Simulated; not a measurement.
```sh
dft run in.yaml --threads 4 --pin off --events-out ev --progress --plain --max-ram 9574MiB
```

```yaml
crystal:
  periodic: [false, false, false]
  atoms:
    - {symbol: Al, position_ang: [-0.522150, 0.458991, -0.132122]}
    - {symbol: O, position_ang: [1.154649, -0.135032, -0.081830]}
    - {symbol: Cl, position_ang: [-1.529349, -0.108858, -1.883388]}
    - {symbol: Cl, position_ang: [-0.806332, 2.374275, 0.655509]}
    - {symbol: H, position_ang: [0.666811, -0.931476, 0.763726]}
    - {symbol: Cl, position_ang: [-0.634562, -1.170512, 1.494077]}
    - {symbol: H, position_ang: [1.670932, -0.487488, -0.815872]}
basis:
  gaussian: {orbitals: def2-SVP}
hamiltonian: {xc: pbe0, dispersion: d4}
phonons: {}
scf: {lower_state_search: off}
```

Geometry: start.

Work out the structure from the coordinates.

It has 7 atoms: 1 aluminium, 3 chlorine, 2 hydrogen and 1 oxygen (AlCl3H2O). Coordination, clear cases only: 1 O trigonal pyramidal; 1 Cl bent.

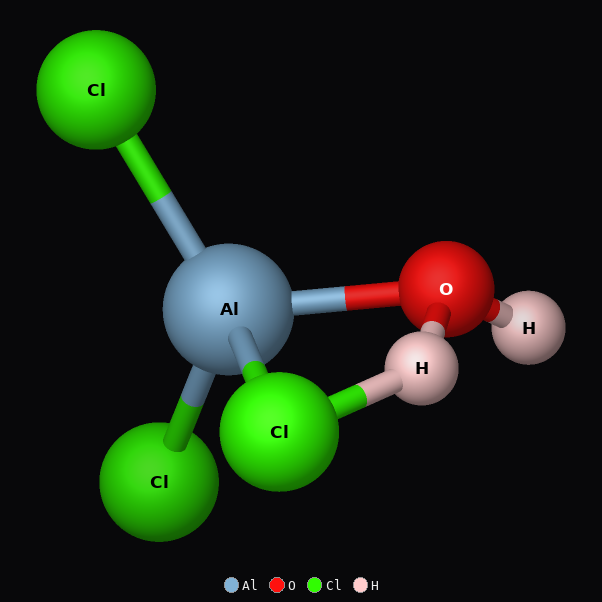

Cost: the PBE0-D4/def2-SVP run behind this (7 atoms in its input) took 35 s (wall time) on 4 threads of Arm Neoverse V1. The host was shared, and the program was a development build.
